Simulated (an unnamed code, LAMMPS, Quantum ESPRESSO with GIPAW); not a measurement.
# NMR parameters of a model of phosphate glass, P8Zn4O24, part 2 of 3

LAMMPS, the unnamed code and Quantum ESPRESSO with GIPAW; PBE.

So far: Melt and quench; Relaxing the model.

## Step 2: Relaxing the model (continued)

Level of this step: DFT, PBE, plane waves, PAW, scalar-relativistic, relaxation; PAW set soft_1 (unnamed code).

Relaxation path (22 of 83):

```csv
step,energy less that of the first step (eV),largest force component (eV/Å),pressure (GPa),volume (Å³)
1,0.0000,3.8727,4.19,448.26
5,-3.1307,0.4783,-0.58,456.28
9,-3.2518,0.1787,-0.07,457.05
13,-3.5014,0.4014,-0.12,457.14
17,-3.6548,0.8743,-0.13,464.30
21,-3.7617,0.0728,-0.04,461.65
24,-3.9924,0.2535,0.24,472.54
28,-4.0152,0.0654,0.01,475.44
32,-4.0424,0.1848,0.13,477.06
36,-4.0500,0.0783,0.14,479.10
40,-4.0488,0.1451,0.08,480.04
44,-4.0547,0.0253,-0.02,480.60
48,-4.0548,0.0624,0.00,481.87
52,-4.0987,0.2904,-0.33,481.87
56,-4.4139,0.1902,0.09,477.28
60,-4.5564,0.2643,-0.09,476.59
63,-4.6884,0.4391,-0.21,473.54
67,-4.7866,0.1836,0.05,475.42
71,-4.8027,0.1754,-0.08,474.46
75,-4.9568,0.0456,0.05,477.12
79,-4.9588,0.0565,0.06,479.22
83*,-4.9771,0.0257,0.04,479.70
```

Relaxation steps marked * repeat the geometry before them on a plane-wave basis chosen anew for their cell, so energy and pressure can jump there. Other such steps can lie between the rows shown. Relaxation steps 6, 17, 26, 33, 40, 47, 51, 59 and 4 more were tried and not accepted.

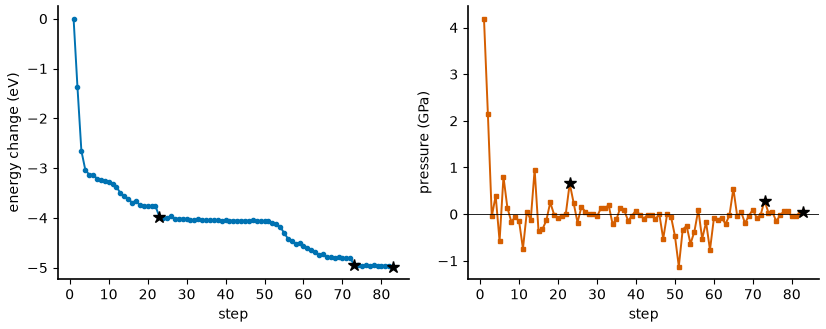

Energy and pressure along the relaxation. Stars mark steps on a basis chosen anew.

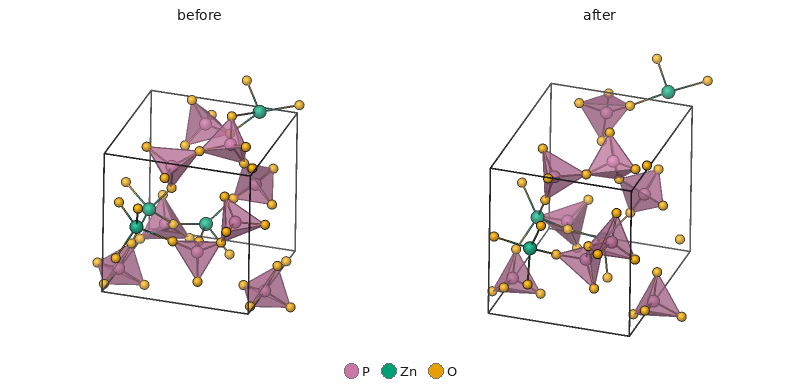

Before and after, at one scale. Bonds to atoms that aren't drawn are left out.

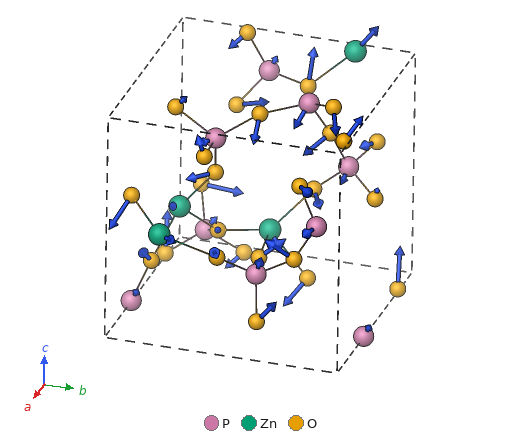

Displacements in the relaxation, scaled, measured against the changing cell; the longest in the cell stands for 1.49 Å. Bonds to atoms that aren't drawn are left out. Some periodic images of atoms are drawn too.

```csv
cell as run,before,after,change
a (Å),7.653,8.766,+14.5 %
b (Å),7.653,7.291,-4.7 %
c (Å),7.653,7.692,+0.5 %
α (°),90.00,93.61,+4.0 %
β (°),90.00,100.68,+11.9 %
γ (°),90.00,95.00,+5.6 %
volume (Å³/atom),12.45,13.32,+7.0 %
```

The atoms that moved most (Å, as changes of fractional coordinates times the final cell):

```csv
atom,dx,dy,dz,length
O20,-1.312,-0.514,-0.485,1.490
O35,1.223,0.706,0.408,1.470
O23,0.156,1.434,-0.029,1.443
O27,-0.766,-0.186,1.096,1.350
O32,0.968,-0.403,-0.790,1.313
O26,-0.266,0.093,1.214,1.246
O19,0.827,-0.492,-0.645,1.158
O36,0.372,-0.814,0.683,1.127
```

Final coordinates:

```
P Zn O
1.0
     8.72460   -0.36040   -0.76851
    -0.36040    7.27758   -0.25499
    -0.76851   -0.25499    7.64949
P Zn O
8 4 24
Direct
  0.26196 0.78164 0.51306
  0.46046 0.64020 0.83409
  0.61761 0.00638 0.02018
  0.00124 0.39489 0.86054
  0.93305 0.83778 0.58380
  0.64483 0.30330 0.78161
  0.14077 0.18813 0.16425
  0.73025 0.57180 0.30476
  0.36725 0.54432 0.22623
  0.46985 0.11593 0.36963
  0.90707 0.24945 0.43375
  0.93964 0.80408 0.03295
  0.35223 0.63905 0.64797
  0.58562 0.50405 0.79564
  0.52018 0.98841 0.15946
  0.55192 0.83749 0.86417
  0.21586 0.66404 0.34076
  0.57614 0.63284 0.34508
  0.37703 0.57804 0.97313
  0.72869 0.36035 0.30366
  0.61582 0.22937 0.59274
  0.31888 0.26712 0.22352
  0.04796 0.29534 0.27296
  0.78993 0.01849 0.05682
  0.36628 0.95833 0.52332
  0.04455 0.57832 0.96344
  0.12437 0.97916 0.15336
  0.78101 0.65397 0.14568
  0.81765 0.33151 0.87615
  0.01335 0.36948 0.66920
  0.55885 0.18263 0.90594
  0.88973 0.98625 0.46232
  0.09439 0.24008 0.95735
  0.12126 0.81895 0.60813
  0.89751 0.85412 0.76614
  0.86189 0.64296 0.48366
```

## Step 3: Electric field gradients

Nuclei with spin above ½ feel the field gradient, which sets the width and offset of their lines. It is a ground-state property, so one SCF run gives it.

This step: DFT, PBE, plane waves, PAW, scalar-relativistic, field gradients; PAW set soft_1, on the relaxed atoms.

File input.yaml:

```yaml
crystal:
  lattice:
    - [8.72459939, -0.36040403, -0.76850807]
    - [-0.36040403, 7.27757709, -0.25498757]
    - [-0.76850807, -0.25498757, 7.64949145]
  atoms:
    - { symbol: P, position: [0.2619576, 0.7816427, 0.51305569] }
    - { symbol: P, position: [0.46046139, 0.64020244, 0.83408628] }
[... 28 atom lines left out ...]
    - { symbol: O, position: [0.55885324, 0.18263451, 0.9059383] }
    - { symbol: O, position: [0.88973497, -0.01375371, 0.46231751] }
    - { symbol: O, position: [0.09438971, 0.24008179, -0.04264535] }
    - { symbol: O, position: [0.12126314, 0.81895417, 0.60813173] }
    - { symbol: O, position: [0.89751151, 0.85412149, 0.76614097] }
    - { symbol: O, position: [0.8618859, 0.64295937, 0.48365608] }
  symmetry: { detect: false }
kpoints:
  mp_grid: { grid: [2, 2, 2] }
scf:
  occupations: { method: fixed }
hamiltonian:
  xc: pbe
  pseudopotentials: { kind: paw, frozen_core: stored, paw: { folder: soft_1 } }
output:
  forces: true
  stress: true
  efg: { quadrupole_moments_barn: { Zn: 0.122, O: -0.02558 } }
  write_density: true
  write_potential: true
  elf: true
  volumetric_format: npy
```

Run with:

```bash
$ dft run input.yaml --threads 4 --pin off --max-ram 14336MiB --backend cpu --events-out ev --progress --plain --runs-dir out
```

Numbers of over 12 decimals in the logs are rounded to 6 here.

Output:

```text
[... set-up, SCF cycles and energies left out ...]
--- PAW observables at the nuclei: V_zz in 10²¹ V/m², potentials from the cell's mean, atoms counted from 1 ---
  atom   1  P  V_zz =    -6.811330   η = 0.8871   by run symmetry: not_imposed
            electrostatic potential = -1486.792041 V   contact ρ = none
  atom   2  P  V_zz =    -5.198393   η = 0.2931   by run symmetry: not_imposed
            electrostatic potential = -1485.642643 V   contact ρ = none
  atom   3  P  V_zz =    -9.513387   η = 0.4032   by run symmetry: not_imposed
            electrostatic potential = -1486.729984 V   contact ρ = none
  atom   4  P  V_zz =    -8.230896   η = 0.8178   by run symmetry: not_imposed
            electrostatic potential = -1487.185379 V   contact ρ = none
  atom   5  P  V_zz =    -6.888625   η = 0.7658   by run symmetry: not_imposed
            electrostatic potential = -1487.339674 V   contact ρ = none
  atom   6  P  V_zz =    -4.907108   η = 0.5121   by run symmetry: not_imposed
            electrostatic potential = -1485.622689 V   contact ρ = none
  atom   7  P  V_zz =    +5.770261   η = 0.8969   by run symmetry: not_imposed
            electrostatic potential = -1487.789394 V   contact ρ = none
  atom   8  P  V_zz =    +6.604605   η = 0.2442   by run symmetry: not_imposed
            electrostatic potential = -1488.071553 V   contact ρ = none
  atom   9  Zn V_zz =    +3.832841   η = 0.7042   by run symmetry: not_imposed   C_q = +11.3067 MHz
            electrostatic potential = -3939.933032 V   contact ρ = none
  atom  10  Zn V_zz =    -4.870381   η = 0.4115   by run symmetry: not_imposed   C_q = -14.3674 MHz
            electrostatic potential = -3939.524660 V   contact ρ = none
  atom  11  Zn V_zz =    -3.308420   η = 0.9246   by run symmetry: not_imposed   C_q = -9.7597 MHz
            electrostatic potential = -3940.535513 V   contact ρ = none
  atom  12  Zn V_zz =    +3.215516   η = 0.3529   by run symmetry: not_imposed   C_q = +9.4856 MHz
            electrostatic potential = -3940.440493 V   contact ρ = none
  atom  13  O  V_zz =   +15.103841   η = 0.3109   by run symmetry: not_imposed   C_q = -9.3421 MHz
            electrostatic potential = -617.452379 V   contact ρ = none
  atom  14  O  V_zz =   +16.658719   η = 0.2359   by run symmetry: not_imposed   C_q = -10.3038 MHz
            electrostatic potential = -616.904061 V   contact ρ = none
  atom  15  O  V_zz =   +11.222522   η = 0.2646   by run symmetry: not_imposed   C_q = -6.9414 MHz
            electrostatic potential = -619.018199 V   contact ρ = none
  atom  16  O  V_zz =   +15.378442   η = 0.2234   by run symmetry: not_imposed   C_q = -9.5119 MHz
            electrostatic potential = -617.252068 V   contact ρ = none
  atom  17  O  V_zz =   +10.068449   η = 0.5665   by run symmetry: not_imposed   C_q = -6.2276 MHz
            electrostatic potential = -619.312236 V   contact ρ = none
  atom  18  O  V_zz =   +10.588311   η = 0.5928   by run symmetry: not_imposed   C_q = -6.5491 MHz
            electrostatic potential = -619.898736 V   contact ρ = none
  atom  19  O  V_zz =   +10.704934   η = 0.0974   by run symmetry: not_imposed   C_q = -6.6212 MHz
            electrostatic potential = -618.740534 V   contact ρ = none
  atom  20  O  V_zz =    +9.968569   η = 0.7553   by run symmetry: not_imposed   C_q = -6.1658 MHz
            electrostatic potential = -619.971606 V   contact ρ = none
  atom  21  O  V_zz =   +11.058768   η = 0.1977   by run symmetry: not_imposed   C_q = -6.8401 MHz
            electrostatic potential = -618.675657 V   contact ρ = none
  atom  22  O  V_zz =   -10.586339   η = 0.8039   by run symmetry: not_imposed   C_q = +6.5479 MHz
            electrostatic potential = -618.803616 V   contact ρ = none
  atom  23  O  V_zz =   +10.308933   η = 0.3126   by run symmetry: not_imposed   C_q = -6.3763 MHz
            electrostatic potential = -620.042522 V   contact ρ = none
  atom  24  O  V_zz =    +9.549034   η = 0.2671   by run symmetry: not_imposed   C_q = -5.9063 MHz
            electrostatic potential = -619.722157 V   contact ρ = none
  atom  25  O  V_zz =   +10.811457   η = 0.1449   by run symmetry: not_imposed   C_q = -6.6871 MHz
[...]
atom  26  O  V_zz =   +10.329184   η = 0.2663   by run symmetry: not_imposed   C_q = -6.3888 MHz
[...]
atom  27  O  V_zz =   +10.144129   η = 0.3428   by run symmetry: not_imposed   C_q = -6.2744 MHz
[...]
atom  28  O  V_zz =   +11.273893   η = 0.3372   by run symmetry: not_imposed   C_q = -6.9731 MHz
[...]
atom  29  O  V_zz =   +15.638438   η = 0.1715   by run symmetry: not_imposed   C_q = -9.6727 MHz
            electrostatic potential = -617.568269 V   contact ρ = none
  atom  30  O  V_zz =   +10.824750   η = 0.2967   by run symmetry: not_imposed   C_q = -6.6953 MHz
            electrostatic potential = -619.583248 V   contact ρ = none
  atom  31  O  V_zz =   +14.671966   η = 0.4383   by run symmetry: not_imposed   C_q = -9.0749 MHz
            electrostatic potential = -617.282918 V   contact ρ = none
  atom  32  O  V_zz =   +10.956316   η = 0.1469   by run symmetry: not_imposed   C_q = -6.7767 MHz
            electrostatic potential = -619.622082 V   contact ρ = none
  atom  33  O  V_zz =   +14.329395   η = 0.2788   by run symmetry: not_imposed   C_q = -8.8630 MHz
            electrostatic potential = -618.279060 V   contact ρ = none
  atom  34  O  V_zz =   +15.745878   η = 0.2620   by run symmetry: not_imposed   C_q = -9.7392 MHz
            electrostatic potential = -617.944636 V   contact ρ = none
  atom  35  O  V_zz =   +10.732126   η = 0.1133   by run symmetry: not_imposed   C_q = -6.6381 MHz
            electrostatic potential = -619.952748 V   contact ρ = none
  atom  36  O  V_zz =   +14.459474   η = 0.3284   by run symmetry: not_imposed   C_q = -8.9435 MHz
            electrostatic potential = -618.547826 V   contact ρ = none
--- Band table (eV; the first three rows and the last of 8) ---
[...]
```

Elapsed: 23 s, on 4 threads of Arm Neoverse V1, shared host; peak memory 1.8 GiB.

The largest coupling is 14.4 MHz, on Zn10 (Zn[4]).

## Step 4: The SCF step for GIPAW

gipaw.x reads the ground state of pw.x, so the SCF is repeated there with files that carry the core reconstruction and a tight threshold.

A patched development version of Quantum ESPRESSO. The PAW files were made with ld1.x from the pslibrary 1.0.0 recipes, with GIPAW reconstruction switched on.

File scf.in:

```
&control
  calculation = 'scf'
  prefix = 'x'
  outdir = './tmp/'
  pseudo_dir = './'
/
&system
  ibrav = 0
  nat = 36
  ntyp = 3
  ecutwfc = 50
  ecutrho = 330
  nbnd = 116
  nosym = .true.
/
&electrons
  conv_thr = 1.0d-09
  mixing_beta = 0.7
  electron_maxstep = 100
/
ATOMIC_SPECIES
  P 30.974 P.pbe-n-kjpaw_psl.1.0.0-gipaw.UPF
  Zn 65.380 Zn.pbe-dn-kjpaw_psl.1.0.0-gipaw.UPF
  O 15.999 O.pbe-n-kjpaw_psl.1.0.0-gipaw.UPF
CELL_PARAMETERS angstrom
  8.72459939 -0.36040403 -0.76850807
  -0.36040403 7.27757709 -0.25498757
  -0.76850807 -0.25498757 7.64949145
ATOMIC_POSITIONS crystal
  P 0.26195760 0.78164270 0.51305569
  P 0.46046139 0.64020244 0.83408628
  P 0.61761092 0.00638096 0.02017707
  P 0.00124447 0.39488555 0.86053583
  P 0.93305486 0.83777725 0.58379512
  P 0.64483159 0.30329926 0.78161494
  P 0.14077021 0.18812773 0.16424857
  P 0.73024704 0.57179994 0.30476055
  Zn 0.36725239 0.54432311 0.22623397
  Zn 0.46985296 0.11592552 0.36962943
  Zn 0.90707395 0.24945248 0.43375189
  Zn -0.06036317 0.80408223 1.03294699
  O 0.35223093 0.63905246 0.64796913
  O 0.58562318 0.50405059 0.79564281
  O 0.52018024 -0.01158890 0.15945883
  O 0.55191947 0.83748523 0.86416900
  O 0.21586188 0.66404459 0.34075511
  O 0.57614126 0.63283893 0.34508493
  O 0.37702525 0.57804018 -0.02687437
  O 0.72869179 0.36034546 0.30366046
  O 0.61581959 0.22936829 0.59274315
  O 0.31887517 0.26712321 0.22352302
  O 0.04795671 0.29533912 0.27296126
  O 0.78993063 1.01848721 1.05682349
  O 0.36628121 0.95833401 0.52331642
  O 0.04454634 0.57832340 0.96344251
  O 0.12437482 -0.02083743 0.15336426
  O 0.78101117 0.65396872 0.14568394
  O 0.81765402 0.33150514 0.87615365
  O 0.01334865 0.36947701 0.66920086
  O 0.55885324 0.18263451 0.90593830
  O 0.88973497 -0.01375371 0.46231751
  O 0.09438971 0.24008179 -0.04264535
  O 0.12126314 0.81895417 0.60813173
  O 0.89751151 0.85412149 0.76614097
  O 0.86188590 0.64295937 0.48365608
K_POINTS automatic
  2 2 2 1 1 1
```

Run with:

```bash
$ mpirun -np 4 pw.x -nk 2 -in scf.in > scf.out
```

Output:

```text
bravais-lattice index     =            0
     lattice parameter (alat)  =      16.5649  a.u.
     unit-cell volume          =    3237.1498 (a.u.)^3
     number of atoms/cell      =           36
     number of atomic types    =            3
     number of electrons       =       232.00
     number of Kohn-Sham states=          116
     kinetic-energy cutoff     =      50.0000  Ry
     charge density cutoff     =     330.0000  Ry
     scf convergence threshold =      1.0E-09
     mixing beta               =       0.7000
     number of iterations used =            8  plain     mixing
     Exchange-correlation= SLA-PW-PBX-PBC
                           (   1   4   3   4   0   0   0)
[...]
P                 5.00    30.97400     P ( 1.00)
     Zn               12.00    65.38000     Zn( 1.00)
     O                 6.00    15.99900     O ( 1.00)

     No symmetry found
[...]
number of k points=     4
[...]
Dense  grid:   327679 G-vectors     FFT dimensions: (  96,  80,  90)

     Smooth grid:   154661 G-vectors     FFT dimensions: (  75,  64,  72)

     Check: negative core charge=   -0.000003

     Initial potential from superposition of free atoms

     starting charge     231.9838, renormalised to     232.0000
     Starting wfcs are  164 randomized atomic wfcs

     Self-consistent Calculation

     iteration #  1     ecut=    50.00 Ry     beta= 0.70
     Davidson diagonalization with overlap
     ethr =  1.00E-02,  avg # of iterations =  2.0

     total energy              =   -2412.14949978 Ry
     estimated scf accuracy    <      11.34545536 Ry

     iteration #  2     ecut=    50.00 Ry     beta= 0.70
     Davidson diagonalization with overlap
     ethr =  4.89E-03,  avg # of iterations =  5.0

     total energy              =   -2419.71770371 Ry
     estimated scf accuracy    <       5.00279871 Ry

     iteration #  3     ecut=    50.00 Ry     beta= 0.70
     Davidson diagonalization with overlap
     ethr =  2.16E-03,  avg # of iterations =  4.0

     total energy              =   -2420.04577696 Ry
     estimated scf accuracy    <       1.42752591 Ry

     iteration #  4     ecut=    50.00 Ry     beta= 0.70
     Davidson diagonalization with overlap
     ethr =  6.15E-04,  avg # of iterations =  5.2

     total energy              =   -2420.57014401 Ry
     estimated scf accuracy    <       0.17900367 Ry

     iteration #  5     ecut=    50.00 Ry     beta= 0.70
     Davidson diagonalization with overlap
     ethr =  7.72E-05,  avg # of iterations =  7.0

     total energy              =   -2420.73375816 Ry
     estimated scf accuracy    <       0.06748122 Ry

     iteration #  6     ecut=    50.00 Ry     beta= 0.70
     Davidson diagonalization with overlap
     ethr =  2.91E-05,  avg # of iterations =  3.0

     total energy              =   -2420.75058978 Ry
     estimated scf accuracy    <       0.00951129 Ry

[...]
total energy              =   -2420.76509205 Ry
[...]
iteration # 24     ecut=    50.00 Ry     beta= 0.70
     Davidson diagonalization with overlap
     ethr =  1.62E-11,  avg # of iterations =  8.0

     total energy              =   -2420.76509211 Ry
     estimated scf accuracy    <          5.2E-09 Ry

     iteration # 25     ecut=    50.00 Ry     beta= 0.70
     Davidson diagonalization with overlap
     ethr =  2.23E-12,  avg # of iterations =  4.8

     total energy              =   -2420.76509211 Ry
     estimated scf accuracy    <          5.7E-09 Ry

     iteration # 26     ecut=    50.00 Ry     beta= 0.70
     Davidson diagonalization with overlap
     ethr =  2.23E-12,  avg # of iterations =  5.0

     End of self-consistent calculation
     [one-electron energies left out]

!    total energy              =   -2420.76509211 Ry
     total all-electron energy =    -23455.986226 Ry
     estimated scf accuracy    <          2.1E-10 Ry

     The total energy is the sum of the following terms:
     one-electron contribution =    -865.94964205 Ry
     hartree contribution      =     595.27871443 Ry
     xc contribution           =    -406.42225410 Ry
     ewald contribution        =    -796.42957767 Ry
     one-center paw contrib.   =    -947.24233273 Ry

     convergence has been achieved in  26 iterations
[...]
JOB DONE.
```

(Continued in part 3 of 3.)

[Banner, clock, file and message-heading lines were taken out of the pw.x and gipaw.x logs.]

[Logs are printed without paths, hosts, clocks, repeated set-up lines and the standing remarks that a program may print on its own settings, such as how far it seeks lower states.]

[Hosts, paths, dates, database ids (printed as entryN), source tags and the programs' standing remarks are cut or masked in the printed files.]

[Where a shifted k mesh is named, it is that of the shielding runs; field gradients and relaxations by the unnamed code can have run on the unshifted mesh.]

[This study's Quantum ESPRESSO runs used a patched development version (8.0dev).]
